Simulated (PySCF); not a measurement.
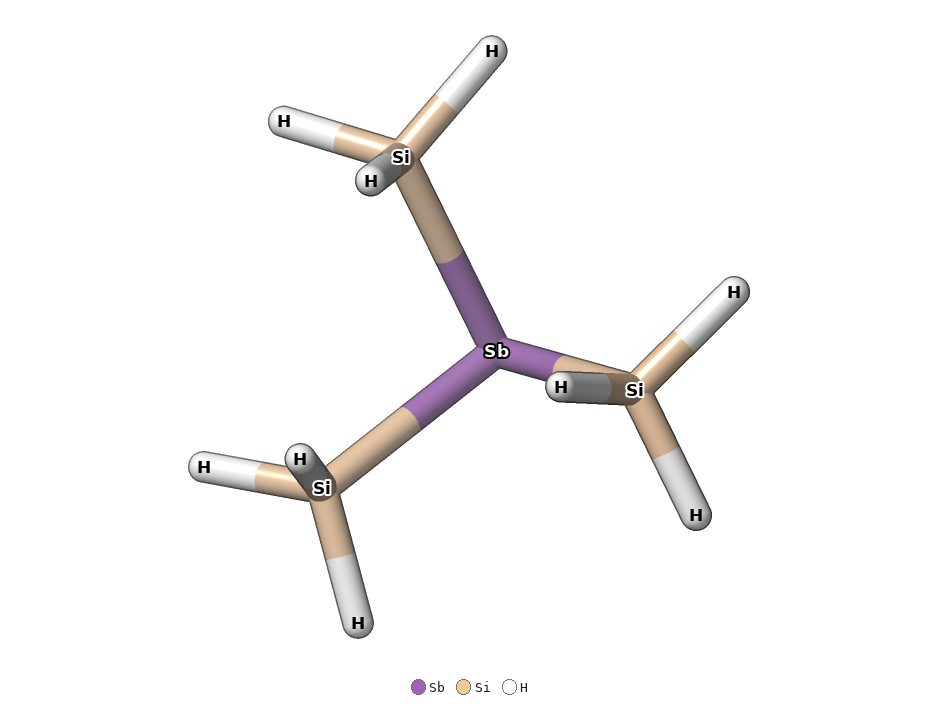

Simulated data, not a measurement (program: PySCF).

> What is the molecular formula?

H9SbSi3, 13 atoms: 9 hydrogen, 1 antimony and 3 silicon.

> Give a SMILES string for it.

[SiH3][Sb]([SiH3])[SiH3]

The PBE0-D3(BJ)/def2-SVP geometry optimisation behind this (13 atoms in its input) took 62 s of wall time on one thread of Arm Neoverse V1, with a peak memory of 0.51 GiB. The host was shared with other jobs, which can slow a run.
